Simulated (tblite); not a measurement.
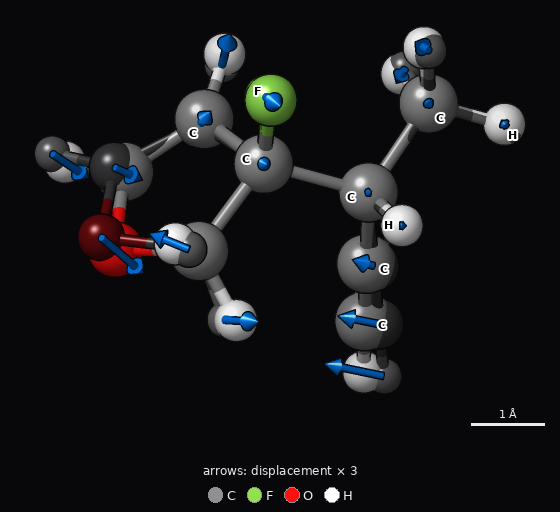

A relaxation of C8H9FO. The starting structure is drawn faded, the final one solid; blue arrows show the displacements, magnified 3 times. The two geometries are superimposed by the best rigid fit.

The picture is a ball-and-stick view, seen at a tilt.

All numbers below come from GFN2-xTB geometry optimisation, gas phase in tblite 0.8.0. 

What happened in the run?

The energy falls by 19.1 kJ/mol in 54 geometry steps. The O atom moves most after the best rigid fit: 0.36 Å. By element the largest moves are O 0.36 Å, H 0.29 Å, C 0.20 Å, F 0.17 Å. Among the contacts that change: C–C 1.499 → 1.451 Å, C–F 1.361 → 1.401 Å, C–O 1.461 → 1.423 Å, C–H 1.113 → 1.087 Å. Among the angles between lasting bonds that change: C–C–C 113.8° → 109.7°, C–O–C 103.8° → 107.5°, C–C–H 106.5° → 109.0°.

Time and hardware: the GFN2-xTB geometry optimisation behind this (19 atoms in its input) needed 0.41 s of wall time on one thread of Arm Neoverse V1, with a peak memory of 0.18 GiB. The host was shared with other jobs, which can slow a run.
